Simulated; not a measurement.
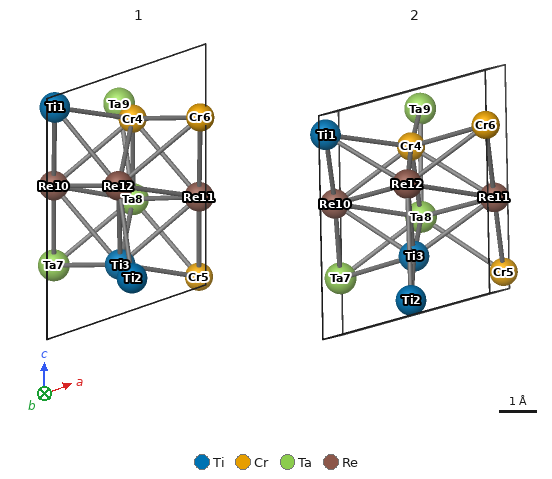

Two geometries of a crystal of TaTiCrRe (a generated structure, set up in P1) (coarse preliminary run), drawn at one scale. One is the start of a relaxation, the other its converged end. Style: ball-and-stick. Shown: the cell of the calculation, along the b axis.

These are results of DFT PBEsol, scalar-relativistic, plane waves, PAW, not measurements. Settings: plane-wave cutoff 420 eV; k-point mesh 3 × 2 × 2; occupations gaussian; smearing width 0.1 eV; mesh shifted by (0, 0.5, 0.5); collinear spin; cell and atoms relaxed; force threshold 0.04 eV/Å; at most 50 steps.

**Which geometry has the lower energy?**

Structure 2 is the relaxed one. Case: elements placed on the hcp lattice at random. The atom that moves furthest relative to the cell is Ti2 (0.47 Å along [−1 2 −3]). By element the largest moves are Ti 0.47 Å, Re 0.43 Å, Cr 0.40 Å, Ta 0.39 Å. The drawn cell changes as follows: a 4.894 → 5.173 Å (+5.7 %), b 6.662 → 6.682 Å (+0.3 %), c 6.662 → 6.232 Å (−6.5 %), α 79.0° → 76.1°, β 68.5° → 71.7°, γ 68.5° → 60.4°; the volume changes by −5.7 %. Among the contacts that change: Ti2–Re12 4.072 → 3.003 Å, Ti1–Ta9 3.979 → 2.996 Å, Ti2–Cr5 3.927 → 2.988 Å, Ti3–Ta7 3.982 → 3.047 Å. New bonds form, among them: Cr6–Ta7 (4.03 → 3.12 Å), Ti1–Ta9 (3.98 → 3.00 Å), Ti3–Ta7 (3.98 → 3.05 Å). The space group stays P1 (No. 1). The energy falls by 431 meV per atom in 15 accepted moves (17 points after the start). The largest force component goes from 1.2 to 0.011 eV/Å. Pressure: −2.78 GPa at the start and −0.09 GPa at the end. At 2 points the geometry stayed and the basis and grid were re-selected for the new cell (energy shift of 0.5 meV per atom at most each time). The program noted that the starting moments weren't kept. The run took 6.6 min on 4 threads of Arm Neoverse V2, with other jobs on the host, peak memory 0.85 GiB.

Limits of the set-up: the k-point mesh is coarse for a cell with partly filled bands.
